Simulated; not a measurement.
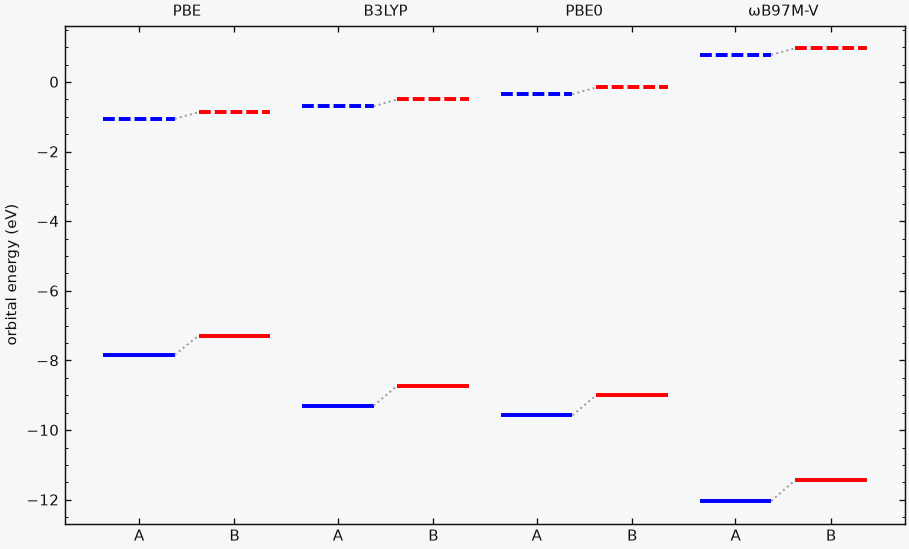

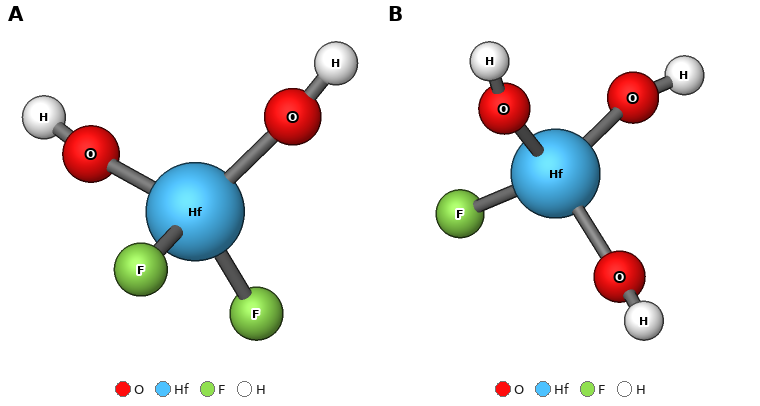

One change: A, HfH₂O₂F₂ (SMILES [OH][Hf]([OH])([F])[F]), becomes B, HfH₃O₃F (SMILES [OH][Hf]([OH])([OH])[F]). F on Hf is replaced by OH. HOMO (solid) and LUMO (dashed) computed in def2-TZVPP at PBE0-D4/def2-TZVP geometries, both minima by their frequencies, gas phase. Empty levels above zero depend strongly on the basis.

> What does the change do to HOMO and LUMO?

PBE: the HOMO rises by 0.56 eV, the LUMO rises by 0.19 eV, and the separation goes from 6.78 to 6.42 eV. B3LYP: the HOMO rises by 0.58 eV, the LUMO rises by 0.20 eV, and the separation goes from 8.60 to 8.22 eV. PBE0: the HOMO rises by 0.58 eV, the LUMO rises by 0.19 eV, and the separation goes from 9.23 to 8.84 eV. ωB97M-V: the HOMO rises by 0.60 eV, the LUMO rises by 0.19 eV, and the separation goes from 12.81 to 12.41 eV.

> Do the functionals agree on the effect?

They agree on the direction for both levels; the HOMO shift lies between 0.56 and 0.60 eV and the LUMO shift between 0.19 and 0.20 eV, while the separations themselves differ by up to 6.0 eV between functionals.

Known limits of this run: core potentials past krypton; spin-orbit coupling is left out, and with Hf it can shift these values.
